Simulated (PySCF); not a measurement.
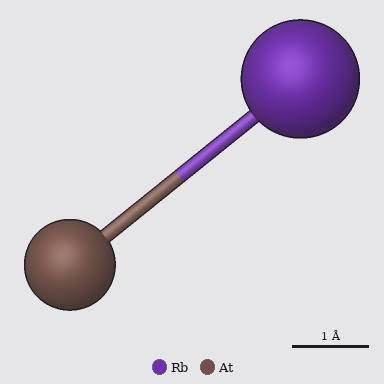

A diatomic species, drawn at its MP2/def2-SVP (UHF) bond length. Charge +1, doublet. Singly occupied orbitals: π↑. Program: PySCF 2.14.0; Rb def2-SVP with ECP28, At def2-SVP with ECP60; scalar-relativistic core potentials.

Give the equilibrium distance, the harmonic wavenumber and the dissociation energy to ground-configuration atoms with M06-2X/def2-SVP (UKS); MP2/def2-SVP (UHF).

The species is RbAt⁺.

```
                level  r_e (Å)  ω_e (cm⁻¹)  D_e (eV)
M06-2X/def2-SVP (UKS)    3.795          55      0.25
   MP2/def2-SVP (UHF)    3.931          49      0.24
```
